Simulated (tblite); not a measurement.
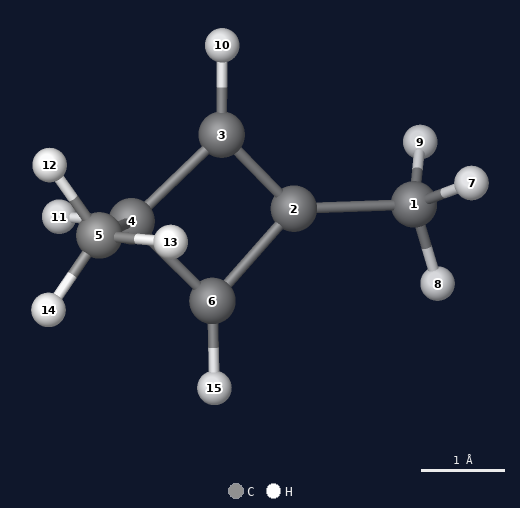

C₆H₉ (multiplicity 2), before the relaxation. A ball-and-stick model, seen at a tilt.

Theory: GFN2-xTB geometry optimisation, gas phase (tblite 0.8.0).

```xyz
15

C     2.4088   -0.0854    0.7463
C     0.9861    0.1047    0.1389
C     0.0069    1.0045    0.2691
C    -0.9231    0.2921   -0.7267
C    -2.2278   -0.2436   -0.1356
C     0.1362   -0.6976   -0.8233
H     2.3332   -0.3271    1.8067
H     2.9383   -0.8859    0.2410
H     2.9886    0.8333    0.6410
H    -0.1212    1.9239    0.8399
H    -1.0975    0.8138   -1.6646
H    -2.9183    0.5820    0.0658
H    -2.0835   -0.7939    0.8016
H    -2.7176   -0.9117   -0.8582
H     0.2866   -1.6011   -1.3638
```

**Predict the outcome.**

The atom that moves furthest after the best rigid fit is C6 (0.12 Å). By element the largest moves are C 0.12 Å, H 0.11 Å. Among the contacts that change: C2–C6 1.514 → 1.389 Å, C1–C2 1.559 → 1.486 Å, C4–C6 1.453 → 1.521 Å, C2–C3 1.336 → 1.392 Å. Among the angles between lasting bonds that change: C3–C2–C6 90.4° → 93.5°, C4–C5–H13 113.2° → 110.2°, C4–C6–H15 135.7° → 132.9°. The energy falls by 10.4 kcal/mol in 28 geometry steps. The run took 0.38 s on 1 thread of Intel(R) Xeon(R) Processor @ 2.50GHz, on a shared host.

Final geometry:

```xyz
15

C     2.3438   -0.0985    0.7066
C     0.9849    0.0616    0.1258
C    -0.0063    1.0274    0.2717
C    -0.9157    0.2959   -0.7030
C    -2.2251   -0.2338   -0.1391
C     0.2402   -0.6902   -0.7740
H     2.2750   -0.3332    1.7688
H     2.8788   -0.9022    0.2064
H     2.9109    0.8256    0.6043
H    -0.1252    1.9227    0.8476
H    -1.0996    0.8373   -1.6357
H    -2.9072    0.5884    0.0682
H    -2.0431   -0.7767    0.7860
H    -2.6992   -0.9071   -0.8503
H     0.3834   -1.6092   -1.3051
```

After the run, drawn alike:

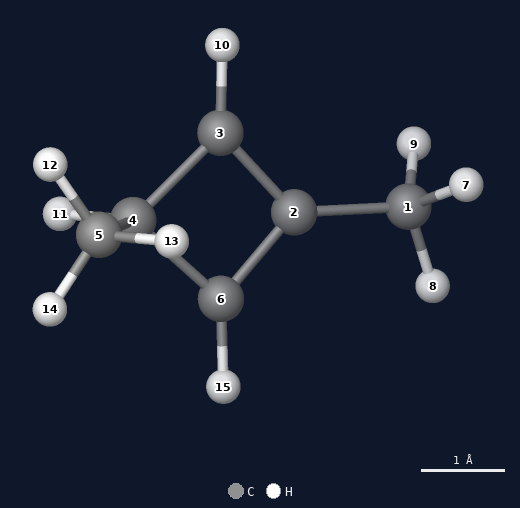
